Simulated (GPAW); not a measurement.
# Ballistic transport through a Ga chain with an Au atom on top of one atom, cheap and dear, part 2 of 2

How well does a Ga chain with an Au atom on top of one atom conduct at low bias, and how far do basis and functional move the answer?

GPAW 26.7.0; GPAW LCAO, PAW setups; Landauer transmission from Green's functions with principal layers (ASE), zero bias.

So far, transmission at the Fermi level (one spin): step 2 (double-zeta polarised basis, PBE, GPAW) 2.15; step 3 (basis szp(dzp), PBE, GPAW) 2.19; step 4 (basis sz(dzp), PBE, GPAW) 2.19; step 5 (LDA) 2.17.

### Step 8. Density threshold 1e-06: conv = 1e-06

The Hamiltonian is taken from the last density. The density threshold is one of the tests that end the cycle; the energy must settle too, so a loose value may not be the test that decides.

This step: GPAW LCAO, PAW setups; Landauer transmission from Green's functions with principal layers (ASE), zero bias (GPAW 26.7.0).

run.py

```python
import json
import numpy as np
from ase import Atoms
from ase.transport.calculators import TransportCalculator
from gpaw import GPAW, FermiDirac
from gpaw.lcao.tools import get_lcao_hamiltonian
from scipy.linalg import eigh

# The junction with lead layers at both ends, along the third cell vector
device = Atoms(
    ['Ga', 'Ga', 'Ga', 'Ga', 'Ga', 'Ga', 'Au', 'Ga', 'Ga', 'Ga', 'Ga', 'Ga'],
    positions=[
        [4.50000, 4.50000, 1.27500],
        [4.50000, 4.50000, 3.82500],
        [4.50000, 4.50000, 6.37500],
        [4.50000, 4.50000, 8.92500],
        [4.50000, 4.50000, 11.47500],
        [4.50000, 4.50000, 14.02500],
        [6.90930, 4.50000, 14.02500],
        [4.50000, 4.50000, 16.57500],
        [4.50000, 4.50000, 19.12500],
        [4.50000, 4.50000, 21.67500],
        [4.50000, 4.50000, 24.22500],
        [4.50000, 4.50000, 26.77500]],
    cell=[[9.0, 0.0, 0.0], [0.0, 9.0, 0.0], [0.0, 0.0, 28.05]],
    pbc=True)

# One principal layer of the lead: the first 3 atoms of the device
lead = Atoms(
    ['Ga', 'Ga', 'Ga'],
    positions=[
        [4.50000, 4.50000, 1.27500],
        [4.50000, 4.50000, 3.82500],
        [4.50000, 4.50000, 6.37500]],
    cell=[[9.0, 0.0, 0.0], [0.0, 9.0, 0.0], [0.0, 0.0, 7.65]],
    pbc=True)

settings = dict(mode='lcao', basis='dzp', xc='PBE', h=0.2,
                occupations=FermiDirac(0.1), maxiter=250,
                mixer=dict(beta=0.1, nmaxold=8, weight=100.0),
                convergence=dict(density=1e-06))
energies = np.arange(-2, 2 + 1e-9, 0.05)
eta = 0.0001
n1, n2 = 1, 1
# k and -k transmit alike, so half of the mesh across the current serves
mesh = [(i, j) for i in range(n1) for j in range(n2) if (i, j) <= (-i % n1, -j % n2)]
weights = np.array([1 if (i, j) == (-i % n1, -j % n2) else 2 for i, j in mesh]) / (n1 * n2)

# [... helper functions left out ...]
fermi_lead = ground_state(lead, (1, 1, 15), 'lead.txt')
fermi_device = ground_state(device, (1, 1, 3), 'device.txt')
# [... loop over the mesh left out, but for ...]
        # Shift the lead onto the potential of the device's first layer
        shift = ((H[:, 0, 0] - H0[:, 0, 0]) / S0[0, 0]).real.mean()
# [...]
kT = 8.617333e-5 * 300
bias = [0.1, 0.2, 0.5, 1.0, 1.5, 2.0]
# [... integrals and printing left out ...]
```

Started as:

```
$ OMP_NUM_THREADS=1 OPENBLAS_NUM_THREADS=1 python run.py
```

Output:

```text
basis functions: device 158, principal layer 39
Fermi level: lead -2.8498 eV, device -2.7419 eV; lead shifted by 0.0007 eV
largest coupling past the next layer 6.03e-05 eV, largest misfit of the first layer 0.045 eV
  E-E_F (eV)   T (one spin)  [channel counts left out]
    -2.000    9.6249e-01
    -1.950    9.3248e-01
    -1.900    8.6617e-01
    -1.850    6.9460e-01
    -1.800    2.5364e-01
    -1.750    5.6256e-02
    -1.700    4.8594e-01
    -1.650    7.1401e-01
    -1.600    8.0059e-01
    -1.550    8.0807e-01
    -1.500    1.8185e-01
    -1.450    2.2584e-05
    -1.400    9.9922e-01
    -1.350    9.9556e-01
    -1.300    9.9398e-01
    -1.250    9.9375e-01
[...]
1.650    2.0661e+00
     1.700    2.1108e+00
     1.750    2.1639e+00
     1.800    2.2233e+00
     1.850    2.2864e+00
     1.900    2.3506e+00
     1.950    2.4136e+00
     2.000    2.4736e+00
conductance at 300 K: 2.1464 G0 a cell; thermopower -0.4982 uV/K
current from the zero-bias T(E) at 0.1 V: 16.615 uA
current from the zero-bias T(E) at 0.2 V: 33.135 uA
current from the zero-bias T(E) at 0.5 V: 79.905 uA
current from the zero-bias T(E) at 1.0 V: 141.75 uA
current from the zero-bias T(E) at 1.5 V: 202.19 uA
current from the zero-bias T(E) at 2.0 V: 262.45 uA
```

Run time: 56 s. Hardware: 1 thread of Arm Neoverse V1, shared host; peak memory 0.99 GiB.

Numbers from this step:

* conductance: 2.146 G₀
* largest coupling past the next principal layer: 6.03e-5 eV
* largest misfit of the first principal layer: 0.04531 eV
* shift that aligns the lead: 6.73e-4 eV
* transmission at the Fermi level (one spin): 2.152

One spin. Transmission, zone mean against energy, zero at the Fermi level:

```
energy (eV)  transmission, zone mean
     -2.000                    0.962
     -1.800                    0.254
     -1.600                    0.801
     -1.550                    0.808
     -1.400                    0.999
     -1.200                    0.994
     -1.000                    0.996
     -0.800                    0.997
     -0.600                    0.998
     -0.400                    0.999
     -0.200                     1.99
      0.000                     2.15
      0.200                     2.12
      0.400                     2.11
      0.600                     2.12
      0.800                     2.12
      1.000                     2.10
      1.200                     2.04
      1.400                     1.99
      1.600                     2.03
      1.800                     2.22
      2.000                     2.47
```

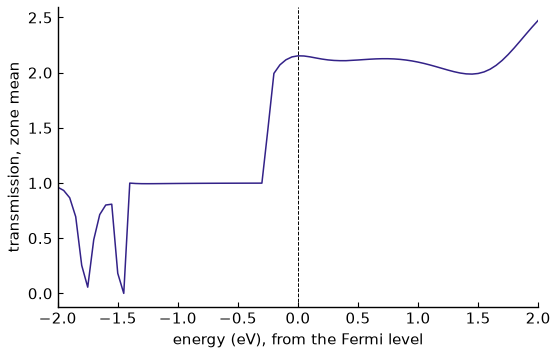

Transmission, zone mean against energy.

Not self-consistent under bias; the bias window is split evenly. Table of current through one cell, from the zero-bias transmission by bias:

```
bias (V)  current through one cell, from the zero-bias transmission (μA)
   0.100                                                            16.6
   0.200                                                            33.1
   0.500                                                            79.9
   1.000                                                             142
   1.500                                                             202
   2.000                                                             262
```

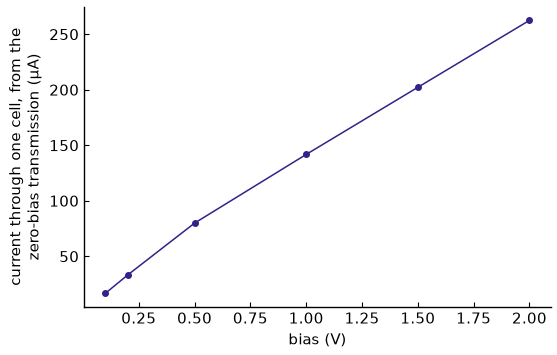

Current through one cell, from the zero-bias transmission against bias.

The transmission of the three most open eigenchannels by energy, zero at the Fermi level:

```
energy (eV)  channel 1  channel 2  channel 3
     -2.000      0.962    3.5e-11          0
     -1.800      0.254    3.4e-11          0
     -1.600      0.801    3.3e-11          0
     -1.400      0.999    3.2e-11          0
     -1.200      0.994    3.1e-11          0
     -1.000      0.996    3.0e-11          0
     -0.800      0.997    2.9e-11          0
     -0.600      0.998    2.8e-11          0
     -0.400      0.999    2.6e-11    2.5e-12
     -0.200      0.999      0.937     0.0573
      0.000      0.999      0.927      0.226
      0.200      0.999      0.876      0.248
      0.400      0.999      0.883      0.227
      0.600      0.999      0.919      0.204
      0.800      0.999      0.951      0.174
      1.000      0.999      0.971      0.126
      1.200      0.999      0.981     0.0581
      1.400      0.999      0.987    0.00301
      1.600      0.999      0.990     0.0421
      1.800      0.999      0.992      0.232
      2.000      0.999      0.993      0.481
```

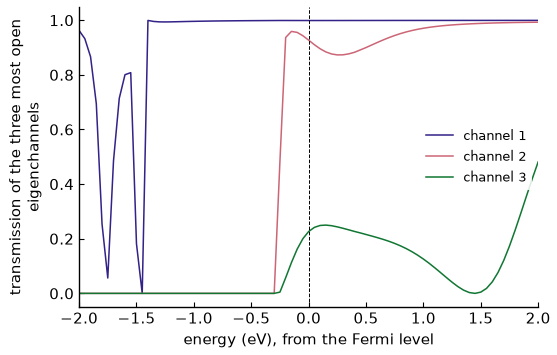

Transmission of the three most open eigenchannels, plotted against energy.

The conductance equals that of the dzp run to 0.2 %.

### Step 9. Outcome

- conductance: 2.15 G₀
- transmission at the Fermi level, mean of the spins: 2.15
- thermopower: about 0 (under 1.5 μV/K)

In words: In the dzp basis the junction conducts 2.15 G₀ at 300 K, with T = 2.15 a spin at the Fermi level; the sz basis reaches that conductance within 10 %. At the Fermi level the three most open eigenchannels pass 1.00, 0.93 and 0.23. Measured against the first run (dzp), the nearest curve is that of dzp-LDA (r.m.s. 0.15) and the farthest that of sz (0.25). Over the compared runs wall time goes from 26 s (sz) to 46 s (dzp), on a shared host. The geometry was built from estimated bond lengths and not relaxed, so the numbers describe this model structure. Spin-orbit coupling is left out, which matters for the heavy atoms here. An evenly spaced straight chain is an idealisation: free chains tend to dimerise, zigzag or, where a band edge lies near the Fermi level, turn magnetic. The currents use the zero-bias T(E) throughout, which holds only while the bias is small against the distance to the nearest feature. The energy step is wider than the thermal energy, so the conductance and thermopower rest on interpolation of T(E).

[Logs are printed without paths, hosts, clocks, repeated set-up lines and the standing remarks that a program may print on its own settings, such as how far it seeks lower states.]

[Hosts, paths, dates, database ids (printed as entryN), source tags and the programs' standing remarks are cut or masked in the printed files.]
